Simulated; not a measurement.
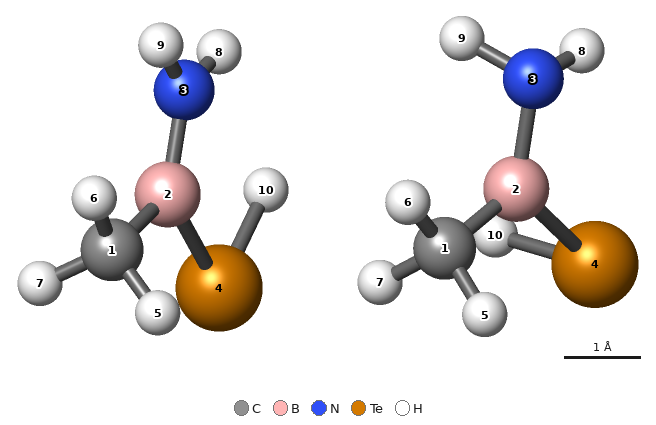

Two geometries of CH₆BNTe (coarse preliminary run), drawn at one scale. One is the start of a relaxation, the other its converged end. Style: ball-and-stick. Shown from a free direction.

All numbers below come from RKS PBE-D4/def2-SVP. Settings: force threshold 0.03 eV/Å; at most 200 steps.

### Which geometry has the lower energy?

The left one is the relaxed one. The start comes from a force field. H10 moves most after the best rigid fit: 1.44 Å. By element the largest moves are H 1.44 Å, Te 0.72 Å, N 0.57 Å, B 0.33 Å, C 0.15 Å. Among the contacts that change: B2–N3 1.506 → 1.402 Å, N3–H9 1.104 → 1.022 Å, N3–H8 1.093 → 1.019 Å, C1–B2 1.520 → 1.581 Å. Bond angles that change, for instance: B2–N3–H8 106.3° → 124.8°, B2–N3–H9 108.1° → 121.6°, H8–N3–H9 102.7° → 113.6°. Among other motions, groups turn about B2–Te4 by about 90°. The energy falls by 1.143 eV in 12 geometry steps. Largest force component: 3.3 eV/Å at the start, 0.011 eV/Å at the end.

Timing: the run behind this (10 atoms in its input) took 12 s of wall time on 4 threads of Intel Xeon Platinum 8581C. Launch command: `dft run in.yaml --threads 4 --pin off --events-out ev --progress --plain --max-ram 10444MiB`. The host was shared with other jobs. The program was a development build.
